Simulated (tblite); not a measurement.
## C₈H₁₃NSi: geometry relaxation

- system: C₈H₁₃NSi
- method: GFN2-xTB geometry optimisation, gas phase (tblite 0.8.0)

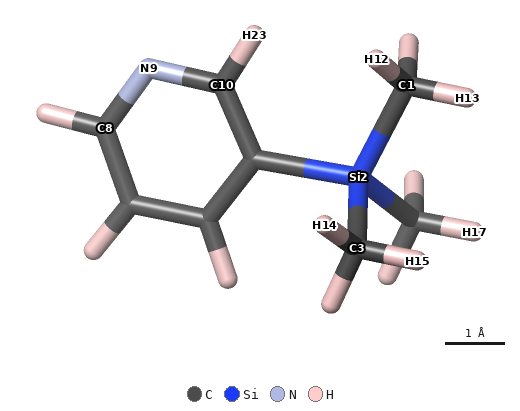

Fig. 1: The input geometry (stick view, seen at a tilt; atoms are numbered from 1 in the order of the input). Bond lengths as drawn: C–C 1.38 to 1.40 Å, C–H 1.07 to 1.11 Å, C–N 1.36 Å and C–Si 1.87 to 1.90 Å.

Input file
```
{"job": {"xc": "GFN2-xTB", "basis": "xTB", "kind": "relax"}, "charge": 0, "multiplicity": 1}
C     -1.885000    -1.513600    -0.852100
Si    -1.117500     0.006800    -0.073700
C     -1.738800     0.174100     1.699700
C     -1.592100     1.534800    -1.061400
C      0.771800    -0.139400    -0.017800
C      1.562100     0.880200     0.517500
C      2.953900     0.752700     0.530900
C      3.515000    -0.395100     0.006400
N      2.788700    -1.406900    -0.530900
C      1.434700    -1.253100    -0.529800
H     -1.553500    -1.637100    -1.884300
H     -1.644900    -2.419500    -0.289900
H     -2.988600    -1.413100    -0.856000
H     -1.460900    -0.692400     2.294500
H     -2.842300     0.267300     1.705500
H     -1.338800     1.074200     2.183500
H     -2.678600     1.634900    -1.090100
H     -1.217000     1.450600    -2.078000
H     -1.178800     2.435200    -0.591200
H      1.127200     1.783700     0.943300
H      3.580800     1.532500     0.956100
H      4.583400    -0.545800    -0.008200
H      0.914600    -2.083900    -0.964000
```

The first line tells a small driver script what to run in tblite; the rest is the geometry in Å.

Command:
```bash
OMP_NUM_THREADS=1 python <driver script> task.json out
```

What the program printed
```
step      E/eV     max force
  0    -771.82225    2.126
  1    -771.92590    0.551
  2    -771.94102    0.246
  3    -771.95052    0.210
  4    -771.95657    0.177
  5    -771.96095    0.154
  6    -771.96422    0.127
  7    -771.96713    0.130
  8    -771.96887    0.093
  9    -771.96964    0.053
 10    -771.96996    0.048
 11    -771.97016    0.036
 12    -771.97016    0.036
 13    -771.97026    0.031
 14    -771.97043    0.024
 15    -771.97052    0.025
 16    -771.97066    0.024
 17    -771.97076    0.026
 18    -771.97087    0.027
 19    -771.97096    0.028
 20    -771.97104    0.028
 21    -771.97111    0.028
 22    -771.97120    0.029
 23    -771.97131    0.032
 24    -771.97141    0.025
 25    -771.97147    0.022
 26    -771.97152    0.022
 27    -771.97159    0.018
 28    -771.97167    0.022
 29    -771.97175    0.021
 30    -771.97180    0.014
 31    -771.97183    0.017
 32    -771.97185    0.018
 33    -771.97187    0.013
 34    -771.97188    0.006
 35    -771.97189    0.002
```

Trajectory as extended XYZ (Å, eV, eV/Å), 9 of the 12 frames kept, from step=0 to step=35
```
23
Properties=species:S:1:pos:R:3:forces:R:3 step=0 energy=-771.82225
C    -1.8850   -1.5136   -0.8521   -0.7230  -0.5040  -0.2240
Si   -1.1175    0.0068   -0.0737    0.4500   0.0090   0.2840
C    -1.7388    0.1741    1.6997   -0.5940   0.3810   0.4100
C    -1.5921    1.5348   -1.0614   -0.1010   0.4450   0.0140
C     0.7718   -0.1394   -0.0178    0.1970   0.0570  -0.0630
C     1.5621    0.8802    0.5175    0.5140  -0.0280   0.0650
C     2.9539    0.7527    0.5309   -0.4790   0.1030   0.0860
C     3.5150   -0.3951    0.0064   -0.8580  -1.2030  -0.6770
N     2.7887   -1.4069   -0.5309   -1.0160   1.5210   0.7080
C     1.4347   -1.2531   -0.5298    2.1090   0.1700   0.2080
H    -1.5535   -1.6371   -1.8843   -0.1330  -0.1060   0.1900
H    -1.6449   -2.4195   -0.2899   -0.0610   0.1550  -0.2230
H    -2.9886   -1.4131   -0.8560    0.6460  -0.1420  -0.0810
H    -1.4609   -0.6924    2.2945   -0.0880   0.1280   0.0560
H    -2.8423    0.2673    1.7055    0.6320  -0.1060   0.1150
H    -1.3388    1.0742    2.1835   -0.1280  -0.3580  -0.0820
H    -2.6786    1.6349   -1.0901    0.2180   0.1000  -0.1050
H    -1.2170    1.4506   -2.0780   -0.0850   0.2260   0.0290
H    -1.1788    2.4352   -0.5912   -0.1610  -0.2040  -0.3280
H     1.1272    1.7837    0.9433   -0.0630  -0.2990  -0.1740
H     3.5808    1.5325    0.9561   -0.1370  -0.1770  -0.1210
H     4.5834   -0.5458   -0.0082    0.0680  -0.0410  -0.0120
H     0.9146   -2.0839   -0.9640   -0.2060  -0.1280  -0.0750
23
Properties=species:S:1:pos:R:3:forces:R:3 step=3 energy=-771.95052
C    -1.8973   -1.5244   -0.8568    0.0960   0.0530   0.0410
Si   -1.1039    0.0038   -0.0645    0.0340  -0.0190   0.0100
C    -1.7493    0.1806    1.7110    0.0650  -0.0170  -0.0390
C    -1.5933    1.5422   -1.0618    0.0330  -0.0670   0.0330
C     0.7855   -0.1382   -0.0206   -0.0970   0.0640   0.0030
C     1.5719    0.8778    0.5191    0.0420  -0.0180   0.0080
C     2.9493    0.7480    0.5313   -0.0050   0.0740   0.0600
C     3.5037   -0.4037   -0.0001   -0.0610  -0.0900  -0.0510
N     2.7764   -1.3810   -0.5181    0.0230   0.0140   0.0130
C     1.4605   -1.2467   -0.5251    0.2010   0.0540   0.0310
H    -1.5600   -1.6440   -1.8794   -0.0520  -0.1110  -0.0540
H    -1.6480   -2.4185   -0.2985   -0.0260  -0.1170  -0.0530
H    -2.9754   -1.4196   -0.8607   -0.0600  -0.0670  -0.0580
H    -1.4666   -0.6850    2.2984   -0.0540   0.0050   0.1470
H    -2.8290    0.2640    1.7123   -0.0680  -0.0120   0.0950
H    -1.3427    1.0651    2.1852    0.0000   0.0330   0.1220
H    -2.6729    1.6410   -1.0955    0.0020   0.0780  -0.0610
H    -1.2212    1.4629   -2.0773   -0.0320   0.1520  -0.0520
H    -1.1834    2.4348   -0.6038   -0.0150   0.1110  -0.1090
H     1.1231    1.7710    0.9357   -0.0770  -0.0900  -0.0590
H     3.5748    1.5231    0.9499    0.0170  -0.0210  -0.0200
H     4.5758   -0.5495   -0.0103    0.0120  -0.0590  -0.0320
H     0.9172   -2.0766   -0.9603    0.0210   0.0510   0.0260
23
Properties=species:S:1:pos:R:3:forces:R:3 step=9 energy=-771.96964
C    -1.8938   -1.5345   -0.8600   -0.0040  -0.0080  -0.0110
Si   -1.1059    0.0034   -0.0631   -0.0010  -0.0060   0.0150
C    -1.7476    0.1802    1.7248   -0.0040  -0.0060   0.0090
C    -1.5898    1.5502   -1.0673   -0.0040   0.0190  -0.0150
C     0.7871   -0.1362   -0.0225    0.0150   0.0120   0.0130
C     1.5748    0.8767    0.5202    0.0060  -0.0140  -0.0130
C     2.9536    0.7482    0.5353    0.0120   0.0070  -0.0040
C     3.5094   -0.4054    0.0006    0.0010   0.0200   0.0090
N     2.7841   -1.3820   -0.5175    0.0000   0.0460   0.0220
C     1.4712   -1.2412   -0.5233   -0.0390  -0.0190  -0.0050
H    -1.5703   -1.6688   -1.8871    0.0200  -0.0050  -0.0070
H    -1.6542   -2.4411   -0.3134    0.0040  -0.0010  -0.0010
H    -2.9748   -1.4356   -0.8717   -0.0140  -0.0220   0.0000
H    -1.4788   -0.6794    2.3319    0.0090   0.0110   0.0040
H    -2.8304    0.2619    1.7343    0.0010   0.0140   0.0240
H    -1.3462    1.0650    2.2102   -0.0070  -0.0140   0.0030
H    -2.6691    1.6571   -1.1077   -0.0180   0.0200  -0.0060
H    -1.2276    1.4954   -2.0890    0.0130  -0.0110  -0.0220
H    -1.1873    2.4572   -0.6281    0.0090   0.0180   0.0160
H     1.1027    1.7610    0.9274    0.0440  -0.0100  -0.0030
H     3.5840    1.5234    0.9490   -0.0300  -0.0410  -0.0160
H     4.5813   -0.5614   -0.0171   -0.0180   0.0220   0.0120
H     0.9232   -2.0670   -0.9559    0.0030  -0.0320  -0.0220
23
Properties=species:S:1:pos:R:3:forces:R:3 step=12 energy=-771.97016
C    -1.8943   -1.5358   -0.8610    0.0080   0.0150   0.0050
Si   -1.1069    0.0035   -0.0627    0.0020   0.0050  -0.0040
C    -1.7481    0.1799    1.7262    0.0020  -0.0010  -0.0130
C    -1.5900    1.5523   -1.0687    0.0030  -0.0110   0.0080
C     0.7872   -0.1365   -0.0221   -0.0270   0.0040   0.0030
C     1.5754    0.8766    0.5197   -0.0060  -0.0180  -0.0100
C     2.9541    0.7484    0.5349   -0.0150   0.0100   0.0010
C     3.5099   -0.4043    0.0013   -0.0190  -0.0140  -0.0120
N     2.7836   -1.3801   -0.5167   -0.0100   0.0000   0.0000
C     1.4698   -1.2423   -0.5236    0.0090   0.0030   0.0050
H    -1.5692   -1.6696   -1.8878    0.0110  -0.0040  -0.0010
H    -1.6540   -2.4419   -0.3138    0.0050  -0.0010  -0.0030
H    -2.9754   -1.4373   -0.8719   -0.0080  -0.0240  -0.0080
H    -1.4785   -0.6789    2.3334    0.0080  -0.0020   0.0080
H    -2.8304    0.2627    1.7362   -0.0120   0.0080   0.0240
H    -1.3467    1.0643    2.2111    0.0030   0.0010   0.0070
H    -2.6700    1.6585   -1.1082    0.0030   0.0230  -0.0120
H    -1.2269    1.4954   -2.0907    0.0020   0.0000   0.0030
H    -1.1868    2.4588   -0.6276   -0.0010   0.0000  -0.0040
H     1.1045    1.7611    0.9275    0.0350  -0.0090  -0.0050
H     3.5833    1.5221    0.9487    0.0000   0.0030   0.0040
H     4.5815   -0.5604   -0.0165   -0.0120   0.0150   0.0100
H     0.9231   -2.0694   -0.9574    0.0180  -0.0040  -0.0050
23
Properties=species:S:1:pos:R:3:forces:R:3 step=19 energy=-771.97096
C    -1.8941   -1.5366   -0.8620    0.0090   0.0040   0.0060
Si   -1.1123    0.0045   -0.0618    0.0090   0.0040  -0.0070
C    -1.7494    0.1806    1.7287    0.0070   0.0010  -0.0060
C    -1.5905    1.5542   -1.0692    0.0030  -0.0040   0.0050
C     0.7831   -0.1380   -0.0225   -0.0130   0.0040   0.0000
C     1.5735    0.8744    0.5181   -0.0140  -0.0010  -0.0010
C     2.9515    0.7475    0.5335   -0.0090   0.0040   0.0050
C     3.5074   -0.4045    0.0005   -0.0040  -0.0120  -0.0030
N     2.7814   -1.3802   -0.5171   -0.0010  -0.0050  -0.0040
C     1.4675   -1.2435   -0.5241    0.0070   0.0080   0.0010
H    -1.5638   -1.6697   -1.8874    0.0050   0.0000  -0.0040
H    -1.6499   -2.4411   -0.3142    0.0090  -0.0090   0.0040
H    -2.9761   -1.4475   -0.8765   -0.0030  -0.0070  -0.0080
H    -1.4759   -0.6782    2.3341    0.0010  -0.0070   0.0070
H    -2.8316    0.2652    1.7469   -0.0070   0.0000   0.0100
H    -1.3446    1.0639    2.2126    0.0080   0.0090   0.0060
H    -2.6694    1.6681   -1.1132    0.0000   0.0060  -0.0040
H    -1.2245    1.4945   -2.0900    0.0040   0.0020   0.0010
H    -1.1846    2.4595   -0.6280    0.0070   0.0010  -0.0020
H     1.1121    1.7625    0.9273   -0.0260  -0.0070  -0.0060
H     3.5797    1.5210    0.9487    0.0050   0.0090   0.0020
H     4.5790   -0.5563   -0.0137    0.0100  -0.0140  -0.0070
H     0.9267   -2.0731   -0.9605   -0.0080   0.0110   0.0060
23
Properties=species:S:1:pos:R:3:forces:R:3 step=22 energy=-771.97120
C    -1.8932   -1.5379   -0.8623    0.0030  -0.0020  -0.0020
Si   -1.1146    0.0052   -0.0618   -0.0010  -0.0030   0.0040
C    -1.7493    0.1813    1.7304    0.0020  -0.0010   0.0040
C    -1.5904    1.5556   -1.0695    0.0050  -0.0010   0.0000
C     0.7811   -0.1382   -0.0229    0.0080  -0.0010  -0.0040
C     1.5712    0.8745    0.5177    0.0080  -0.0060  -0.0020
C     2.9497    0.7470    0.5335    0.0020  -0.0020   0.0000
C     3.5071   -0.4054    0.0007   -0.0080   0.0130   0.0030
N     2.7808   -1.3807   -0.5178   -0.0090   0.0070   0.0040
C     1.4668   -1.2433   -0.5248   -0.0090   0.0040   0.0030
H    -1.5607   -1.6693   -1.8876    0.0030  -0.0020   0.0100
H    -1.6464   -2.4419   -0.3137    0.0000   0.0080  -0.0090
H    -2.9760   -1.4526   -0.8799    0.0170  -0.0060   0.0000
H    -1.4748   -0.6786    2.3350    0.0010   0.0120  -0.0030
H    -2.8320    0.2659    1.7528    0.0160   0.0020   0.0020
H    -1.3424    1.0648    2.2138   -0.0020  -0.0120  -0.0030
H    -2.6693    1.6727   -1.1158    0.0140   0.0030   0.0000
H    -1.2225    1.4943   -2.0897    0.0000   0.0040   0.0060
H    -1.1820    2.4601   -0.6282    0.0000  -0.0060  -0.0050
H     1.1088    1.7629    0.9265   -0.0120  -0.0190  -0.0100
H     3.5780    1.5213    0.9486   -0.0070  -0.0050  -0.0030
H     4.5798   -0.5575   -0.0141   -0.0290  -0.0040  -0.0020
H     0.9256   -2.0732   -0.9610   -0.0010   0.0180   0.0070
23
Properties=species:S:1:pos:R:3:forces:R:3 step=25 energy=-771.97147
C    -1.8912   -1.5391   -0.8626    0.0040  -0.0020  -0.0040
Si   -1.1173    0.0058   -0.0613   -0.0040  -0.0040   0.0070
C    -1.7485    0.1821    1.7325    0.0030  -0.0020   0.0020
C    -1.5894    1.5569   -1.0696    0.0060   0.0010  -0.0030
C     0.7786   -0.1383   -0.0238    0.0010   0.0020   0.0020
C     1.5688    0.8737    0.5169   -0.0010   0.0040   0.0010
C     2.9473    0.7466    0.5337    0.0020   0.0050  -0.0020
C     3.5049   -0.4054    0.0008   -0.0110   0.0050  -0.0010
N     2.7787   -1.3803   -0.5181   -0.0060   0.0040   0.0030
C     1.4651   -1.2424   -0.5251   -0.0140  -0.0070  -0.0020
H    -1.5559   -1.6693   -1.8868    0.0110  -0.0020  -0.0030
H    -1.6417   -2.4422   -0.3141    0.0030   0.0000  -0.0010
H    -2.9740   -1.4601   -0.8841    0.0040   0.0050   0.0080
H    -1.4730   -0.6778    2.3362    0.0080   0.0010   0.0000
H    -2.8308    0.2672    1.7606    0.0060   0.0040  -0.0110
H    -1.3394    1.0647    2.2152    0.0040  -0.0040  -0.0020
H    -2.6672    1.6791   -1.1191    0.0030  -0.0050   0.0070
H    -1.2198    1.4945   -2.0888    0.0050  -0.0020  -0.0080
H    -1.1786    2.4603   -0.6291    0.0050   0.0020   0.0060
H     1.1032    1.7605    0.9241    0.0000   0.0030   0.0020
H     3.5751    1.5214    0.9481   -0.0030  -0.0010   0.0020
H     4.5768   -0.5596   -0.0146   -0.0120   0.0050   0.0040
H     0.9237   -2.0712   -0.9608   -0.0140  -0.0140  -0.0100
23
Properties=species:S:1:pos:R:3:forces:R:3 step=31 energy=-771.97183
C    -1.8864   -1.5412   -0.8638    0.0010  -0.0020   0.0020
Si   -1.1201    0.0061   -0.0604   -0.0030  -0.0020   0.0000
C    -1.7456    0.1823    1.7352    0.0030   0.0020  -0.0020
C    -1.5854    1.5584   -1.0702   -0.0010  -0.0010   0.0020
C     0.7742   -0.1385   -0.0241    0.0020   0.0020   0.0000
C     1.5639    0.8742    0.5162   -0.0040   0.0020   0.0010
C     2.9423    0.7483    0.5331   -0.0040  -0.0080  -0.0020
C     3.4978   -0.4049    0.0004   -0.0010  -0.0010   0.0020
N     2.7720   -1.3803   -0.5185    0.0040  -0.0010  -0.0010
C     1.4582   -1.2435   -0.5263    0.0010   0.0040   0.0010
H    -1.5462   -1.6700   -1.8868   -0.0050   0.0010   0.0040
H    -1.6343   -2.4432   -0.3146    0.0030   0.0010   0.0000
H    -2.9695   -1.4668   -0.8866    0.0060   0.0030  -0.0040
H    -1.4677   -0.6775    2.3381   -0.0050   0.0030  -0.0060
H    -2.8276    0.2701    1.7657    0.0070  -0.0040  -0.0010
H    -1.3334    1.0644    2.2163    0.0020  -0.0010  -0.0040
H    -2.6628    1.6842   -1.1202    0.0010  -0.0030   0.0010
H    -1.2147    1.4941   -2.0892    0.0000   0.0010   0.0050
H    -1.1722    2.4604   -0.6285    0.0040  -0.0030  -0.0010
H     1.0962    1.7602    0.9228    0.0050   0.0050   0.0040
H     3.5710    1.5222    0.9486   -0.0120  -0.0090  -0.0080
H     4.5695   -0.5600   -0.0140   -0.0050   0.0030   0.0000
H     0.9162   -2.0721   -0.9633    0.0020   0.0070   0.0050
23
Properties=species:S:1:pos:R:3:forces:R:3 step=35 energy=-771.97189
C    -1.8853   -1.5417   -0.8636   -0.0010   0.0000  -0.0010
Si   -1.1206    0.0060   -0.0604    0.0010  -0.0010   0.0010
C    -1.7446    0.1827    1.7352    0.0000   0.0000  -0.0010
C    -1.5848    1.5584   -1.0699    0.0000  -0.0010   0.0000
C     0.7732   -0.1383   -0.0241    0.0000   0.0020   0.0000
C     1.5622    0.8746    0.5162    0.0010  -0.0010   0.0010
C     2.9403    0.7476    0.5328    0.0010   0.0000   0.0010
C     3.4963   -0.4053    0.0004    0.0010   0.0000  -0.0010
N     2.7710   -1.3807   -0.5189   -0.0010   0.0010   0.0010
C     1.4573   -1.2431   -0.5264   -0.0010   0.0010   0.0010
H    -1.5451   -1.6699   -1.8866    0.0010  -0.0010  -0.0010
H    -1.6325   -2.4434   -0.3144    0.0000   0.0000   0.0010
H    -2.9681   -1.4674   -0.8876   -0.0020  -0.0010   0.0000
H    -1.4672   -0.6773    2.3378    0.0010  -0.0010  -0.0020
H    -2.8264    0.2701    1.7663   -0.0010   0.0020   0.0000
H    -1.3318    1.0645    2.2160    0.0010   0.0000  -0.0020
H    -2.6620    1.6847   -1.1201   -0.0010   0.0010   0.0010
H    -1.2137    1.4941   -2.0886    0.0000  -0.0010  -0.0010
H    -1.1704    2.4599   -0.6284    0.0010  -0.0010   0.0020
H     1.0959    1.7612    0.9234    0.0010  -0.0010   0.0000
H     3.5688    1.5213    0.9477    0.0000   0.0010   0.0000
H     4.5679   -0.5595   -0.0137    0.0020   0.0000   0.0000
H     0.9150   -2.0714   -0.9630   -0.0020   0.0010   0.0010
```

Results in brief

| quantity | value |
| --- | --- |
| outcome | converged |
| total energy | −771.9719 eV |
| hardware | 1 CPU thread, shared host |
| peak memory | 0.18 GiB |

Time and hardware: the GFN2-xTB geometry optimisation behind this (23 atoms in its input) took 0.29 s on one thread of Arm Neoverse V2. The machine was shared with other jobs.
